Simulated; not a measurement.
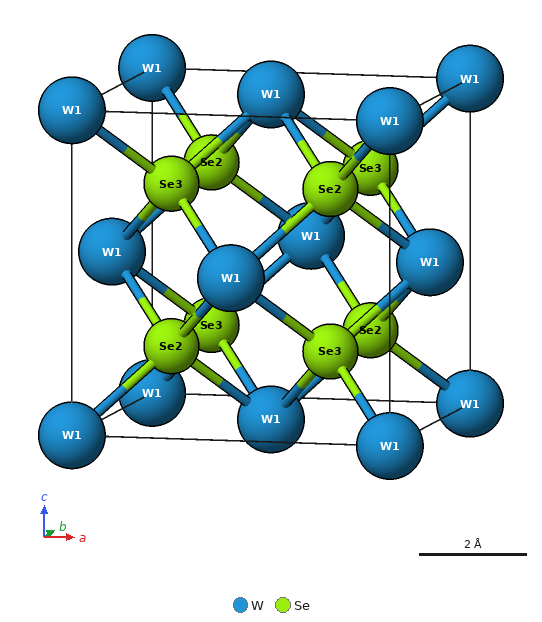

Fig. 1: The structure (ball-and-stick view of the cell 4 times as large as that of the calculation, set on its symmetry axes, seen slightly off an axis; atoms are numbered from 1 in the order of the input). An atom can appear more than once, as a periodic image. Near neighbours in the periodic cell (some may lie outside the picture): W has 8 Se at 2.68 Å; Se has 4 W at 2.68 Å.

Run report: WSe2, single-point calculation

WSe2 (Fm-3m, 3 atoms in the cell), computed with DFT, PBEsol, plane waves, PAW, no spin polarisation.

The structure was built on a prototype by a generator. The geometry comes from this level: r2SCAN. It belongs to a series of runs on one base structure; here: scf.occupations = cold 0.05. Figures and captions count atoms from 1; the log counts them from 0 in places.

### Input
```yaml
crystal:
  lattice:
    - [0.0, 3.0924832564, 3.0924832564]
    - [3.0924832564, 0.0, 3.0924832564]
    - [3.0924832564, 3.0924832564, 0.0]
  atoms:
    - { symbol: W, position: [0.0, 0.0, 0.0] }
    - { symbol: Se, position: [0.25, 0.25, 0.25] }
    - { symbol: Se, position: [0.75, 0.75, 0.75] }
kpoints:
  mp_grid: { grid: [6, 6, 6] }
hamiltonian:
  xc: pbesol
scf:
  occupations: { method: cold, width: 0.05 }
  n_extra_bands: 4
output:
  forces: true
  stress: true
  eigenvalues: true
```

Hardware: 4 threads of Arm Neoverse N1, 112 GiB of memory available, shared host.

Command:
```bash
dft run input.yaml --threads 4 --pin off --max-ram 3686MiB --backend cpu --events-out ev --progress --plain --runs-dir out
```

### What the program printed
```
scf.n_extra_bands = 4 over 23 filled bands (N_el = 46.0): the run solves 27 bands
Engine: dft, aarch64-unknown-linux-gnu
Pseudopotentials: kind: paw
Pseudopotential: W, paw, valence charge 14, recommended cutoff 420 eV (normal), W.paw
Pseudopotential: Se, paw, valence charge 16, recommended cutoff 420 eV (normal), Se.paw
Functional definition: PBEsol
  exchange = pbesol_x
  correlation = pbesol_c
Crystal: 3 atoms, lattice volume = 59.150 Å³
Basis set: ecut = 420 eV, 1139 PW (Γ), exchange–correlation on 60×60×60 points (8 copies of the dense FFT grid, shifted against one another)
Bands: 27, of which v1, the nominal top of the filled ones, is band 23 counted from 1 (22 counted from 0)
Symmetry: 48 space group operations
Space group: Fm-3m (ITA 225), of the structure as read, at distance tolerance 3.9e-5 Å
k-points: 16 of 216
Non-local potential: W, projectors of the file, l = 0: 3, l = 1: 2, l = 2: 2, l = 3: 1
Non-local potential: Se, projectors of the file, l = 0: 2, l = 1: 2, l = 2: 3, l = 3: 1
PAW form: soft (Blöchl's): semilocal exchange-correlation on the pseudo side does not see the compensation charge
PAW frozen core: W, regenerated for the run's functional, and the local potential with it (the file was generated under x = pbe(κ = 0.804, μ = 0.2195149727645171), c = pbe(β = 0.06672455060314922))
PAW frozen core: Se, regenerated for the run's functional, and the local potential with it (the file was generated under x = pbe(κ = 0.804, μ = 0.2195149727645171), c = pbe(β = 0.06672455060314922))
PAW one-centre angular grid: W, 590 points (default); XC on 64 Gauss nodes
PAW one-centre angular grid: Se, 590 points (default); XC on 64 Gauss nodes
Initial density: superposition of atomic densities (neutral atoms: chi_scale 0, normalization atom), corrected by the library's trained network
Initial wavefunctions: pseudopotential atomic-orbital guess
Functional: x = pbesol(κ = 0.804, μ = 0.12345679012345678), c = pbesol(β = 0.046)
SCF iter   1: F=—  HF=-21104.400975 eV  |F-HF|=—  |Δ(HF+E_count)|=         —  Δρ=8.25e-3  dr2=3.24e-2  ethr=1.77e-3  ⟨swp⟩=5.6  Hψ=1784  notcnv=0
preconditioner: auto → LDOS  [metal: Δε(μ)=0.022 eV  Ē_g=7.855 eV  σ=0.050 eV  W_gap=0.28  n_scr=14 (ndim 8)  ℏωp=20.5 eV  f_vac=0.054  D(μ)=6.24/eV (n_scr^D=64)  β→1.0]
SCF iter   2: F=—  HF=-21104.398081 eV  |F-HF|=—  |Δ(HF+E_count)|=   2.89e-3  S|Δr|=    0.00e0  Δρ=2.58e-3  dr2=1.77e-3  ethr=7.03e-5  ⟨swp⟩=3.0  Hψ=972  notcnv=0  defer=2
SCF iter   3: F=—  HF=-21104.398790 eV  |F-HF|=—  |Δ(HF+E_count)|=   7.09e-4  S|Δr|=    0.00e0  Δρ=1.43e-3  dr2=2.53e-3  ethr=3.86e-6  ⟨swp⟩=2.0  Hψ=783  notcnv=0  defer=2
SCF iter   4: F=—  HF=-21104.398048 eV  |F-HF|=—  |Δ(HF+E_count)|=   7.42e-4  S|Δr|=    0.00e0  Δρ=5.68e-4  dr2=2.40e-4  ethr=3.86e-6  ⟨swp⟩=2.0  Hψ=780  notcnv=0  defer=2
SCF iter   5: F=—  HF=-21104.398008 eV  |F-HF|=—  |Δ(HF+E_count)|=   3.98e-5  S|Δr|=    0.00e0  Δρ=1.35e-4  dr2=1.21e-5  ethr=5.22e-7  ⟨swp⟩=3.0  Hψ=805  notcnv=0  defer=2
SCF iter   6: F=—  HF=-21104.398012 eV  |F-HF|=—  |Δ(HF+E_count)|=   3.67e-6  S|Δr|=    0.00e0  Δρ=4.06e-5  dr2=1.80e-6  ethr=2.62e-8  ⟨swp⟩=2.0  Hψ=755  notcnv=0  defer=2
SCF iter   7: F=-21104.398011 eV  HF=-21104.398011 eV  |F-HF|=9.02e-9  |Δ(HF+E_count)|=   2.21e-7  S|Δr|=    0.00e0  Δρ=5.79e-6  dr2=1.61e-8  ethr=2.17e-10  ⟨swp⟩=4.0  Hψ=1844  notcnv=0
SCF 1 converged in 7 iterations: F = -21104.398011 eV  dr2 = 1.61e-8
  greatest PAW one-centre occupation: 1.000 electrons in one spin orbital (limit 2), on the Se atom at site 2 (counted from 0), in its partial waves of l = 2
SCF converged after 7 iterations
Stability not checked: this state was not tested for a lower state beside it, because cold or Methfessel-Paxton smearing, or corrected tetrahedra, fill the levels in a way that the test cannot read (fill_not_monotonic; see scf.lower_state_search)
Free energy (F): -21104.398011 eV
Harris-Foulkes:  -21104.398011 eV  (|F-HF|=9.02e-9)
Internal energy: -21104.394515 eV  (E = F + TS)
E sigma→0 (E₀):  -21104.396846 eV
Entropy (-TS):   -0.003496 eV (-1.165 meV/atom)
Fermi energy:    13.524980 eV
--- Per-component energies (eV) ---
  E_band       = -818.265782
  E_kinetic    = 687.387032
  E_local      = -5213.991760  (includes V_loc(G=0)·N_el)
  E_nonlocal   = -1178.381728
  E_hartree    = 2507.759475
  E_xc         = -471.234944
  E_vxc        = -434.139554  (∫ρ·V_xc dr)
  E_paw        = -12173.528463  (= ΣΔE_a)
  E_vpaw       = 305.346787  (= ΣTr[D̂ρ^β])
  E_aug_tail   = -0.001240  (compensation charges beyond the density's cutoff)
  E_ewald      = -5264.641580
  E_core_change = 2.238693  (= ΣΔE_core)
  E_smearing   = -0.003496  (= −TS)
  E_closure    = 0.000000  (closes the sum)
  Σ components = -21104.398011   (vs F -21104.398011, Δ=0.00e0)
--- Forces (eV/Å), atoms counted from 1 ---
  atom   1  W     -0.00000000     0.00000000     0.00000000
  atom   2  Se    -0.00000000    -0.00000000    -0.00000000
  atom   3  Se    -0.00000000    -0.00000000     0.00000000
  max |Σ_I F_I| component: 3.01e-17 eV/Å
--- Stress (GPa, compression-positive) ---
       -3.404799      -0.000000      -0.000000
       -0.000000      -3.404799       0.000000
       -0.000000       0.000000      -3.404799
  P = ⅓ Tr σ = -3.4048 GPa (-34.048 kbar)
--- Band table (eV; the first three rows and the last of 16) ---
  k-point 0: bands = ["-60.5579", "-34.5927", "-34.5927", "-34.5915", "-34.5915", "-34.5915", "-34.5861", "-34.5861", "-34.5861", "-34.5788", "-34.5788", "-24.7862", "-24.7862", "-24.7862", "-2.0917", "2.1718", "7.7272", "7.7272", "7.7272", "12.6822", "12.6822", "13.1284", "13.1284", "13.1284", "17.6224", "17.8254", "17.8254"]
  k-point 1: bands = ["-60.5578", "-34.5918", "-34.5918", "-34.5911", "-34.5911", "-34.5909", "-34.5864", "-34.5864", "-34.5864", "-34.5798", "-34.5798", "-24.7908", "-24.7870", "-24.7870", "-1.8318", "1.7100", "7.9168", "7.9168", "8.4601", "11.6735", "11.6735", "11.8663", "13.8435", "13.8435", "15.8151", "17.1337", "17.1337"]
  k-point 2: bands = ["-60.5577", "-34.5901", "-34.5901", "-34.5895", "-34.5892", "-34.5892", "-34.5873", "-34.5873", "-34.5872", "-34.5823", "-34.5823", "-24.8000", "-24.7885", "-24.7885", "-1.1406", "0.8138", "8.3616", "8.3616", "9.6003", "10.2131", "10.8453", "10.8453", "13.5349", "13.5349", "14.9547", "17.4245", "17.4245"]
  k-point 15: bands = ["-60.5576", "-34.5909", "-34.5902", "-34.5892", "-34.5887", "-34.5886", "-34.5883", "-34.5876", "-34.5864", "-34.5830", "-34.5806", "-24.8020", "-24.7960", "-24.7930", "-0.1173", "0.2764", "6.2929", "7.6022", "9.1387", "10.5707", "11.2859", "13.0848", "13.7698", "14.5454", "15.2475", "15.9910", "17.7242"]
```

### Key numbers

- outcome: converged
- space group (tolerance 0.01 Å): Fm-3m (225)
- electrons treated: 46
- free energy: −21104.3980 eV
- Fermi energy: 13.525 eV
- band gap: none (metallic)
- pressure: −3.40 GPa
- largest force (length of the vector): under 0.001 eV/Å
- wall time: 1.1 s (CPU time 3.2 s)
- peak memory: 0.34 GiB

### Remarks

Settings chosen away from the usual ones: scf.occupations = cold 0.05. Spin–orbit coupling is left out, which matters for W.
